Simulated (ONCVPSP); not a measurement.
**Pseudopotential generation for Ra**

Radium (Ra, Z = 88), core [Xe] 4f14 5d10, reference valence 6s2 6p6 7s2, valence charge 10. Level asked for: ONCV potential, LDA (Perdew-Wang 92), scalar-relativistic, made with ONCVPSP 4.0.1.

### Input
```
# ATOM AND REFERENCE CONFIGURATION
# atsym  z   nc   nv     iexc    psfile
  Ra 88.00   13    3  -001012      upf
#
#   n    l    f
    1    0    2.00
    2    0    2.00
    2    1    6.00
    3    0    2.00
    3    1    6.00
    3    2   10.00
    4    0    2.00
    4    1    6.00
    4    2   10.00
    4    3   14.00
    5    0    2.00
    5    1    6.00
    5    2   10.00
    6    0    2.00
    6    1    6.00
    7    0    2.00
#
# PSEUDOPOTENTIAL AND OPTIMIZATION
# lmax
    2
#
#   l,   rc,      ep,       ncon, nbas, qcut
    0    3.05    0.00    4    8    4.70
    1    3.60    0.00    5    9    3.20
    2    3.50    0.02    4    6    3.10
#
# LOCAL POTENTIAL
# lloc, lpopt,  rc(5),   dvloc0
    4    2    2.70    0.00
#
# VANDERBILT-KLEINMAN-BYLANDER PROJECTORs
# l, nproj, debl
    0    2    1.00
    1    2    2.10
    2    2    1.20
#
# MODEL CORE CHARGE
# icmod, fcfact, rcfact
    2    0.55    0.80
#
# LOG DERIVATIVE ANALYSIS
# epsh1, epsh2, depsh
   -3.00    5.00    0.02
#
# OUTPUT GRID
# rlmax, drl
    6.00    0.01
#
# TEST CONFIGURATIONS
# ncnf
    4
# nvcnf
#   n    l    f
    3
    6    0    2.00
    6    1    6.00
    7    0    1.00
#
    3
    6    0    2.00
    6    1    6.00
    7    0    0.00
#
    3
    6    0    2.00
    6    1    6.00
    7    0    1.50
#
    4
    6    0    2.00
    6    1    6.00
    7    0    1.50
    6    2    0.50
#
```

Hardware: 1 CPU thread, shared host.

Run as:
```bash
oncvpsp.x < Ra.dat > Ra.out
```

### Log (extracts)
```
ONCVPSP  (Optimized Norm-Conservinng Vanderbilt PSeudopotential)
scalar-relativistic version 4.0.1

ONCVPSP  (Optimized Norm-Conservinng Vanderbilt PSeudopotential)
scalar-relativistic version 4.0.1 03/01/2019

While it is not required under the terms of the GNU GPL, it is
suggested that you cite D. R. Hamann, Phys. Rev. B 88, 085117 (2013)
in any publication utilizing these pseudopotentials.

test_data: must have ncon+3 <= nbas <= ncon+5, l=   2
 for nproj=2
ERROR: test_data found   1 ERROR; stopping
```

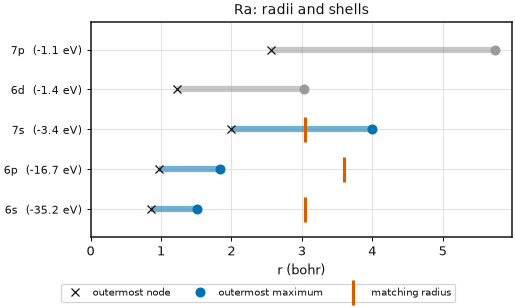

**Figure 1.** Outer shells of the all-electron reference atom: each bar runs from the outermost node (or the nucleus) to the outermost maximum of u(r); the tick is the radius chosen for the pseudo-wave. Shells without a tick have no pseudo-wave of their own. Levels, nodes and maxima are from ld1.x, scalar-relativistic.

- Radii against the shells: 6s: 3.05 bohr, outside the maximum; 6p: 3.60 bohr, outside the maximum; 7s: 3.05 bohr, between node and maximum.

### What the run reported

```tsv
quantity	value
outcome	refused by the program
```

### Diagnosis

The generator stopped with the message “test_data: must have ncon+3 <= nbas <= ncon+5, l= 2”. In words: the input breaks a rule of the program on the basis size: nbas must lie between ncon + 3 and ncon + 5.

The ONCVPSP run behind this lasted 0.01 s of wall time on one thread (processor not recorded).
